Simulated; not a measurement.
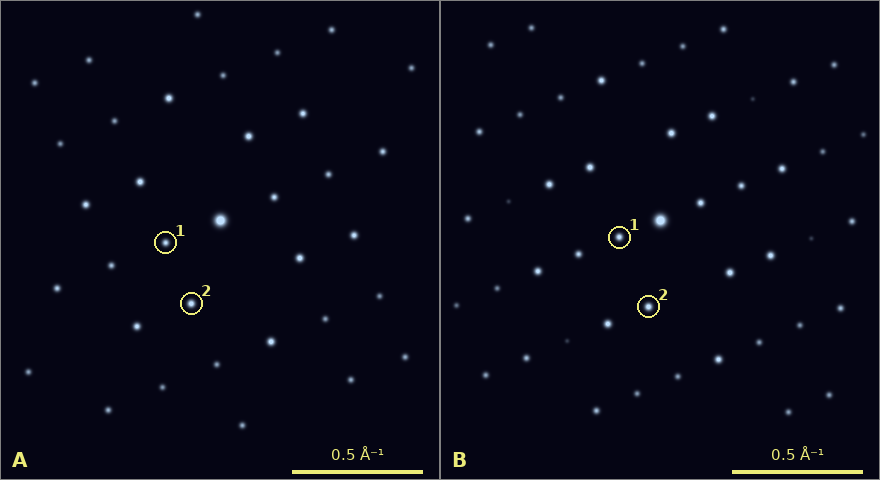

Kinematic electron diffraction patterns (300 kV, B = 0.5 Å², same scale) along [110] of the run's own cell, for the start and the end of one relaxation of BiH3 with the program, DFT PBE, scalar-relativistic, plane waves, PAW. k mesh 12×12×10. The start is a generated model structure, and the relaxation ends in the nearest stationary point of its symmetry, not necessarily the ground state. Spot 1 is -1 1 0 and spot 2 is -1 1 1 in both.

Start structure:

```
CELL_PARAMETERS angstrom
5.06308 0.00000 0.00000
-2.53154 4.38476 0.00000
0.00000 0.00000 3.90908
ATOMIC_POSITIONS crystal
Bi 0.33333 0.66667 0.25000
Bi 0.66667 0.33333 0.75000
H 0.81531 0.63062 0.25000
H 0.18469 0.81531 0.75000
H 0.36938 0.18469 0.25000
H 0.18469 0.36938 0.75000
H 0.81531 0.18469 0.25000
H 0.63062 0.81531 0.75000
```

Question: Which pattern belongs to the start structure, and which to the relaxed one?

Answer: A is the start: its cell gives d(1) = 4.385 Å, d(2) = 2.918 Å and an angle of 48.3°. B is the relaxed structure, with d(1) = 5.848 Å (+33.4 %), d(2) = 2.947 Å (+1.0 %) and 59.7°.

Question: Name reflections whose intensity changes strongly on relaxation.

Answer: 3 -3 0 goes from 40 to 73 % of the strongest spot.

Question: What did the relaxation do to the structure and the energy?

Answer: The volume changed by +55.3 % to 16.84 Å³ an atom; with the mean shift removed, the atoms moved by up to 0.41 Å relative to the cell; the space group stayed P6_3/mmc (No. 194); the free energy fell by 81 meV an atom. Relaxed cell: a = 6.753 Å, b = 6.753 Å, c = 3.412 Å, α = 90.00°, β = 90.00°, γ = 120.00°.

Run time: the PBE cell relaxation behind this (8 atoms in its input) took 4.7 min (wall time) on one thread of Intel Xeon Platinum 8488C (Sapphire Rapids), with a peak memory of 0.64 GiB. The command was `dft run input.yaml --threads 1 --pin off --max-ram 2560MiB --backend cpu --events-out ev --progress --plain --runs-dir out`. The host was shared with other jobs. The program was a development build.
